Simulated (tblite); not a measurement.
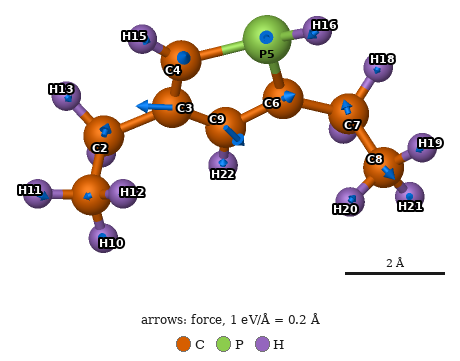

Starting geometry of C8H13P with the computed forces as blue arrows. The picture is a ball-and-stick view, seen at a tilt.

Level of theory: tblite, GFN2-xTB geometry optimisation, gas phase. 

Question: What follows when this structure is relaxed?

Answer: It isn't relaxed: the largest force vector, on a C atom, is 3.81 eV/Å. The final displacements have little in common with the starting forces (cosine between the two patterns 0.12). An H atom moves most after the best rigid fit: 1.34 Å. Largest moves by element: H 1.34 Å, C 0.65 Å, P 0.38 Å. Among the contacts that change: C–C 1.348 → 1.445 Å, H–P 1.447 → 1.397 Å, C–C 1.535 → 1.496 Å, C–H 1.126 → 1.088 Å. Bond angles that change, for instance: C–P–H 137.0° → 96.6°, C–P–H 117.5° → 95.8°, C–C–H 105.8° → 110.6°. Groups turn about C–C by about 50°, C–C by about 40°, C–C by about 40°. The energy falls by 36.8 kcal/mol in 197 geometry steps.
